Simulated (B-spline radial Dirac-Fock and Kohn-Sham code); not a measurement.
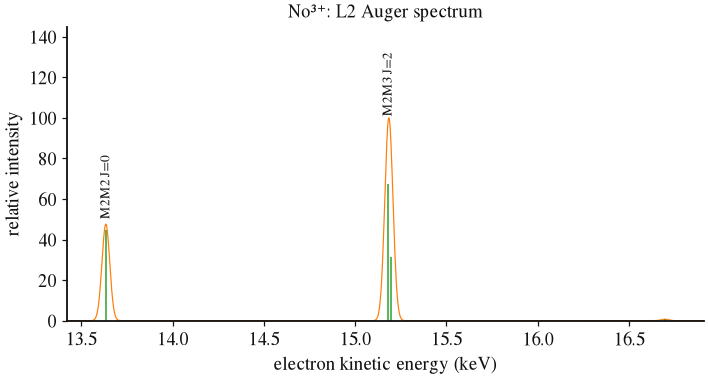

The Auger multiplet of an L2 hole with both final holes in M23, lines labelled by the leading pair of holes and J, broadened by 50 eV full width. Kinetic energies count from the vacuum level; very weak lines are left out. Lines are named by their largest jj component, which in light atoms can differ from the customary names. It refers to No³⁺ in the configuration [Rn] 5f13, inside a Watson sphere of charge −3 and radius 2 Å that stands in for a crystal. Computed with a B-spline radial atomic code: Dirac–Fock ΔSCF energies in intermediate coupling of the two holes, Coulomb rates, valence shells as spectators.

> Which line is strongest?

L2-M2M3 J=2 at 15.18 keV, 47 % of the multiplet.
